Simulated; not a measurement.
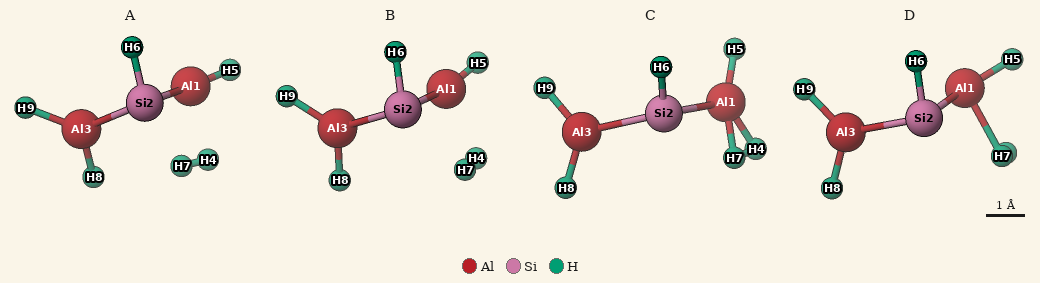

4 geometries from one relaxation of Al2SiH6, in shuffled order. The picture is a ball-and-stick view, seen at a tilt.

Theory: RKS PBE-D4/def2-SVP. Set-up: force threshold 0.03 eV/Å; at most 250 steps.

Put them in the order of the run, from the start to the converged end.

C, D, B, A. They are steps 0, 4, 10, 24, at +2.445 eV, +0.297 eV, +0.024 eV relative to the last. H8 moves most after the best rigid fit: 1.48 Å. By element the largest moves are H 1.48 Å, Al 0.75 Å, Si 0.67 Å. Near-neighbour distances that change, for instance: Al1–H7 1.520 → 2.288 Å, Al1–H4 1.589 → 2.288 Å, H4–H7 0.999 → 0.783 Å, Al1–Si2 2.442 → 2.312 Å. Bonds break: Al1–H4 (1.59 → 2.29 Å), Al1–H7 (1.52 → 2.29 Å). Among the angles between lasting bonds that change: Si2–Al1–H5 120.4° → 168.9°, Al1–Si2–Al3 111.4° → 83.6°, Al1–Si2–H6 109.4° → 91.7°. Over 23 accepted moves (24 points after the start) the energy falls by 2.445 eV. The largest force component goes from 4.9 to 0.022 eV/Å. The line search rejected the trial step at point 18 of the run, counted from 0.

Time and hardware: the run behind this (9 atoms in its input) took 35 s (wall time) on 2 threads of Arm Neoverse V1. Command: `dft run in.yaml --threads 2 --pin off --events-out ev --progress --plain --max-ram 4352MiB`. The host was shared, so the time is rough. The program was a development build.
